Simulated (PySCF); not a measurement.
C$_{2}$H$_{6}$LaO$_{2}$ (charge +1)

```xyz
11

La    0.0000    0.0000   -1.0875
O     1.6619    0.0000    0.1427
C     2.6139    0.0000    1.1762
H     3.6324    0.0000    0.7564
H     2.4958    0.8936    1.8099
H     2.4958   -0.8936    1.8099
O    -1.6619    0.0000    0.1427
C    -2.6139    0.0000    1.1762
H    -3.6324    0.0000    0.7564
H    -2.4958   -0.8936    1.8099
H    -2.4958    0.8936    1.8099
```

Core potentials replace the inner electrons of La.

Computed with PySCF, RKS PBE0, La lcecp-1-SVP with ECP46, O def2-SVP, C def2-SVP, H def2-SVP; non-relativistic Hamiltonian with scalar-relativistic core potentials where named; density fitting.

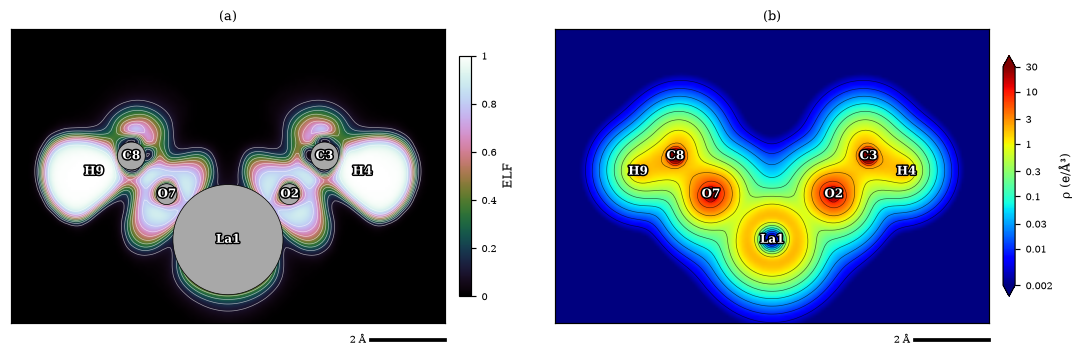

Figure 1. (a) electron localisation function; (b) electron density on the plane of atoms O2, La1 and O7. Grey discs cover the atomic cores in the ELF map.

Describe what can be read from this map.

The section cuts through La, O, C and H sites. C–O (1.41 Å): ρ at the midpoint is about 2 e/Å³, with its minimum of 1.7 e/Å³ about 0.5 Å from C; the ELF peaks at about 0.85 between the atoms (a shared but strongly polarised pair). La–O (2.07 Å): the density is about 0.82 e/Å³ at the midpoint; the ELF peaks at about 0.75 in the valence shell of O, 0.5 Å from its nucleus, and drops to about 0.25 between the two atoms; a closed-shell, largely ionic contact. C–H (1.10 Å): ρ at the midpoint is about 2 e/Å³; the ELF climbs to about 1 towards the hydrogen, as it does in any bond to H; a covalent bond by its length.

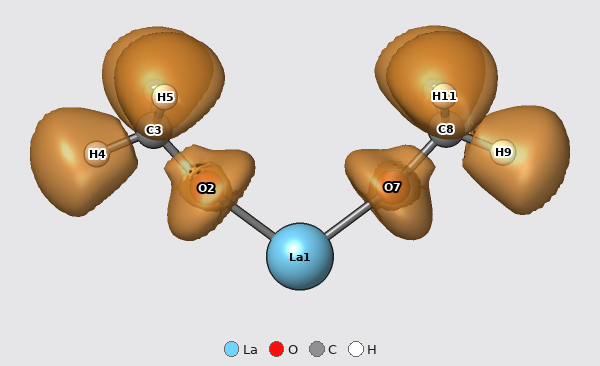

Figure 2. Isosurface of the electron localisation function at 0.75 (orange), seen across its widest extent. Only the valence region is drawn (cores and ρ < 0.01 e/Å³ removed).

Identify the bonds, lone pairs and shells in this picture.

At this value the surface marks out two regions around hydrogen nuclei, two regions on O in which the atom's valence shell and bonds are merged and two joined regions spread over several atoms (C, H), in which their bonds and any lone pairs are merged.

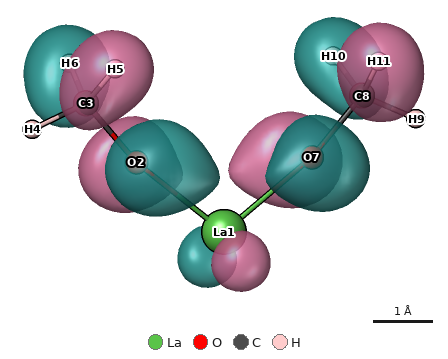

Figure 3. The HOMO−1 at ±0.1 Å⁻³ᐟ² (teal and pink are the two phases), seen at a tilt.

Where does this orbital lie, and at what energy?

It lies mainly on O2 (about 25 %), O7 (about 25 %), La1 (about 10 %), C3 (about 10 %) and C8 (about 10 %). Its energy is −11.93 eV.

Timing: the PySCF run behind this (11 atoms in its input) needed 22 s (wall time) on 2 threads of Arm Neoverse V2. The host was shared, so the time is rough.
